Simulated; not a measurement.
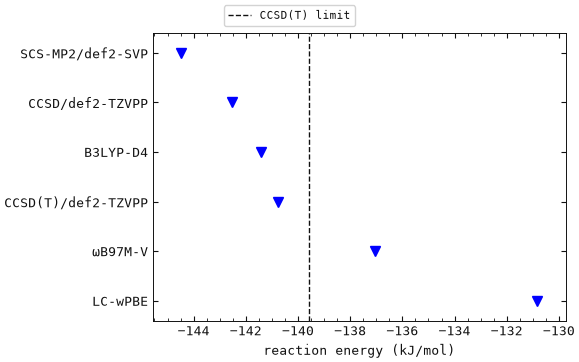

Electronic reaction energy of CH₅FOSi (C[SiH](O)F) + GeH₄O ([OH][GeH3]) → GeSiH₅O₂F (O[SiH](F)[O][GeH3]) + CH₄ (C) (SMILES in brackets) at several levels (functionals in def2-TZVPP unless a basis is named), isolated molecules at PBE0-D4 triple-zeta geometries, minima by their frequencies, no zero-point or thermal terms. The line is frozen-core CCSD(T) at the basis limit (MP2 extrapolated from triple and quadruple zeta, plus CCSD(T) less MP2 in a smaller set). No dispersion term is added to LC-wPBE. The distance of SCS-MP2/def2-SVP, CCSD/def2-TZVPP and CCSD(T)/def2-TZVPP to the limit includes basis error.

**What range do the values span, the line included?**

From −144.5 kJ/mol (SCS-MP2/def2-SVP) to −130.8 kJ/mol (LC-wPBE).

**Give the values.**

```
             level  kJ/mol  less CCSD(T) limit
  SCS-MP2/def2-SVP  −144.5                −4.9
   CCSD/def2-TZVPP  −142.5                −2.9
          B3LYP-D4  −141.4                −1.8
CCSD(T)/def2-TZVPP  −140.8                −1.2
           ωB97M-V  −137.1                 2.5
           LC-wPBE  −130.8                 8.7
     CCSD(T) limit  −139.6                 0.0
```

Caveats: no scalar relativity up to krypton; outer-core shells are correlated without core-valence functions, which makes the correlated values less sure; one conformer of each flexible molecule.
